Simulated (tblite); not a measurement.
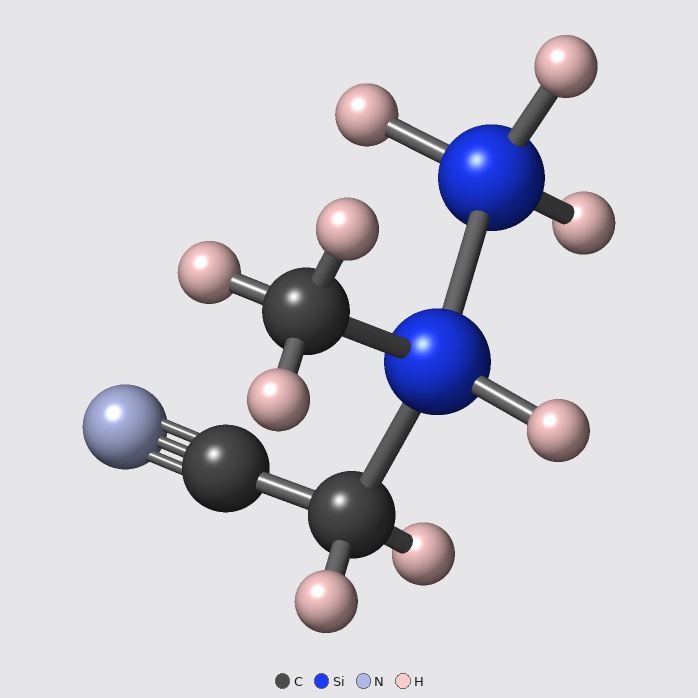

Source: calculation with tblite.

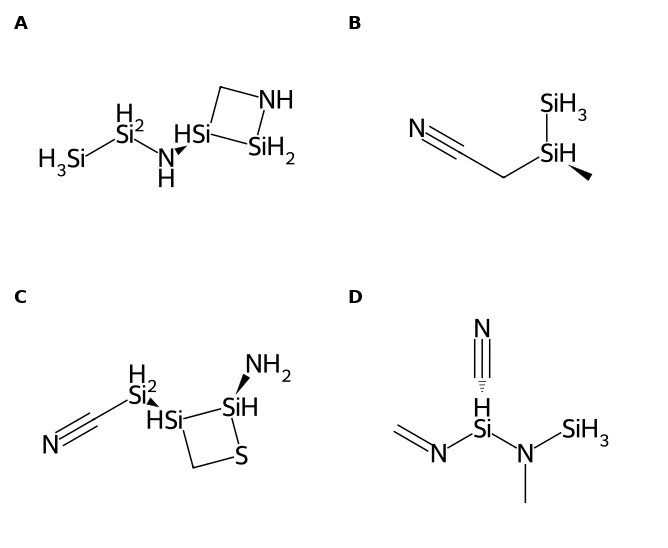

Question: The first picture shows one of the molecules drawn in the second. Which?

Answer: B, `C[Si@H]([SiH3])CC#N`.

Cost: 4 timed runs behind this (inputs of 15 to 19 atoms) took 1.4 to 3.6 s of wall time each, on one thread of Intel Xeon at 2.5 GHz. The hosts were shared with other jobs, which can slow a run.
